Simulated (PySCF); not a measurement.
**Run report: C3H5FS, NMR shielding calculation**

The run: NMR shielding calculation of C3H5FS. Method and program: GIAO HSE06/STO-3G NMR shielding, non-relativistic, gas phase (PySCF 2.14.0).

The geometry comes from this level: GFN2-xTB. It belongs to a series of runs on one base structure; here: HSE06/STO-3G; grid level 3; guess vsap. Figures and captions count atoms from 1; the log counts them from 0 in places.

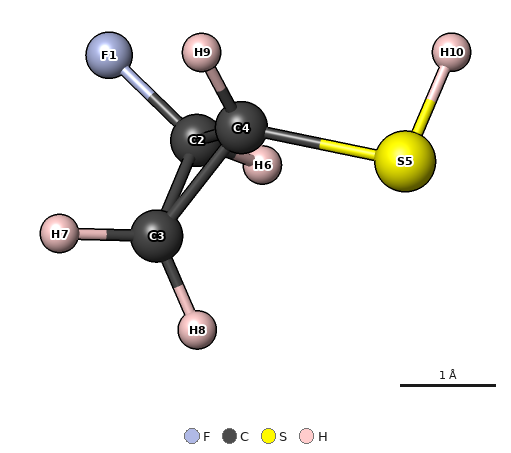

Fig. 1: The structure (ball-and-stick view, seen at a tilt; atoms are numbered from 1 in the order of the input).

The input:
```
{"job": {"kind": "nmr", "xc": "HSE06", "basis": "STO-3G", "pop": false, "grid": 3, "scf": {"guess": "vsap"}}, "charge": 0, "multiplicity": 1}
F     -0.886148     1.565084     1.075341
C     -0.374425     0.860749     0.028792
C     -1.003896    -0.445857    -0.321167
C      0.345525    -0.413185     0.338665
S      1.788535    -0.859117    -0.642641
H     -0.010404     1.531844    -0.738890
H     -1.839738    -0.780492     0.273662
H     -1.059330    -0.711630    -1.365270
H      0.416952    -0.723040     1.372108
H      2.631811    -0.019702    -0.043130
```

The first line tells a small driver script what to run in PySCF; the rest is the geometry in Å.

Run on 1 CPU thread, shared host.

Launched with:
```bash
OMP_NUM_THREADS=1 python <driver script> task.json out
```

Log:
```
final grid: 124536 points
cycle   1  E = -607.3088353426  dE = -1.455e-01  |g| = 1.089e+00  |ddm| = 3.513e+00
cycle   2  E = -606.9883779775  dE =  3.205e-01  |g| = 1.603e+00  |ddm| = 3.655e+00
cycle   3  E = -607.7230081740  dE = -7.346e-01  |g| = 1.323e-01  |ddm| = 2.239e+00
cycle   4  E = -607.7297935686  dE = -6.785e-03  |g| = 4.360e-02  |ddm| = 3.135e-01
cycle   5  E = -607.7304346696  dE = -6.411e-04  |g| = 1.320e-02  |ddm| = 7.610e-02
cycle   6  E = -607.7304895071  dE = -5.484e-05  |g| = 9.829e-04  |ddm| = 1.919e-02
cycle   7  E = -607.7304898366  dE = -3.295e-07  |g| = 3.283e-04  |ddm| = 2.158e-03
cycle   8  E = -607.7304898749  dE = -3.826e-08  |g| = 7.999e-05  |ddm| = 6.065e-04
cycle   9  E = -607.7304898769  dE = -1.977e-09  |g| = 1.883e-05  |ddm| = 1.379e-04
cycle  10  E = -607.7304898770  dE = -1.326e-10  |g| = 2.052e-06  |ddm| = 3.542e-05
converged SCF energy = -607.7304898770

GIAO shielding tensors (ppm)
atom      isotropic    diamagn.    paramagn.     s11        s22        s33       span
  0 F      439.416     453.256     -13.840    398.193    456.524    463.531     65.338
  1 C      180.125     254.169     -74.044    138.863    162.465    239.046    100.183
  2 C      220.172     252.210     -32.038    199.131    216.860    244.526     45.395
  3 C      211.941     252.411     -40.470    184.497    202.636    248.691     64.194
  4 S      727.335    1042.171    -314.836    604.149    719.916    857.940    253.791
  5 H       30.808      31.508      -0.700     25.348     29.948     37.128     11.780
  6 H       32.123      31.091       1.032     26.262     28.380     41.727     15.466
  7 H       32.374      31.354       1.020     26.202     29.534     41.386     15.184
  8 H       32.032      31.838       0.194     24.992     30.116     40.989     15.998
  9 H       33.340      32.246       1.094     25.343     31.824     42.854     17.511
```

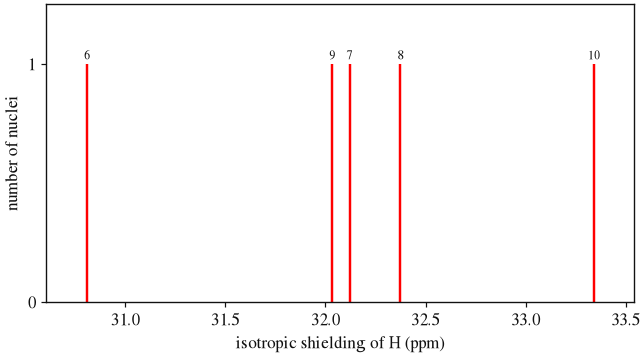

Fig. 2: Isotropic shieldings of the hydrogen nuclei in this fixed geometry, labelled by atom number; shielding grows to the right, so chemical shift grows to the left. The least shielded is H6 (30.8 ppm), the most shielded H10 (33.3 ppm).

Results in brief:

- outcome: converged
- total energy: −607.730490 hartree
- HOMO: −3.14 eV
- LUMO: 5.82 eV
- dipole moment: 0.28 D
- isotropic shielding, F: 439.4 ppm
- isotropic shielding, C: 180.1 to 220.2 ppm
- isotropic shielding, S: 727.3 ppm
- isotropic shielding, H: 30.8 to 33.3 ppm
- wall time: 4.5 s
- peak memory: 0.42 GiB

Settings chosen away from the usual ones: HSE06/STO-3G; grid level 3; guess vsap.

Hardware: one thread of Arm Neoverse V2. The machine was shared with other jobs.
